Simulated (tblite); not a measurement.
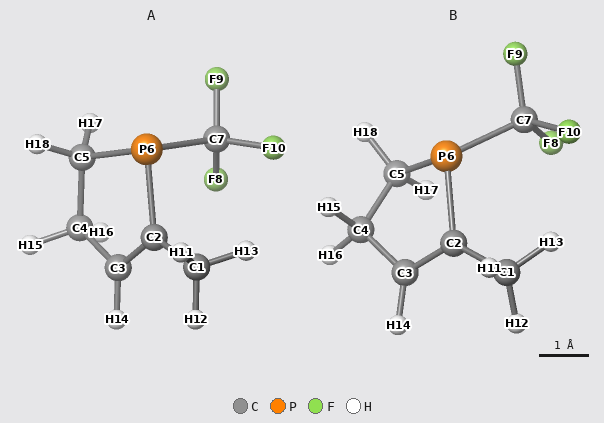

Two geometries of C6H8F3P, drawn at one scale. One is the start of a relaxation, the other its converged end. A ball-and-stick model, seen at a tilt.

Level of theory: GFN2-xTB geometry optimisation, gas phase in tblite. 

Which one is relaxed?

Structure A is the relaxed one. H17 moves most after the best rigid fit: 1.73 Å. Largest moves by element: H 1.73 Å, F 1.05 Å, C 0.84 Å, P 0.47 Å. Near-neighbour distances that change, for instance: P6–C7 1.830 → 1.905 Å, C5–P6 1.895 → 1.860 Å, C1–H11 1.124 → 1.090 Å, C7–F10 1.375 → 1.341 Å. Bond angles that change, for instance: C2–P6–C7 112.4° → 94.8°, C5–P6–C7 111.9° → 96.7°, C4–C5–P6 94.3° → 108.7°. Groups turn about C1–C2 by about 30°. The energy falls by 96.0 kJ/mol in 135 geometry steps. The run took 0.93 s on 1 thread of Arm Neoverse V2 (shared host).
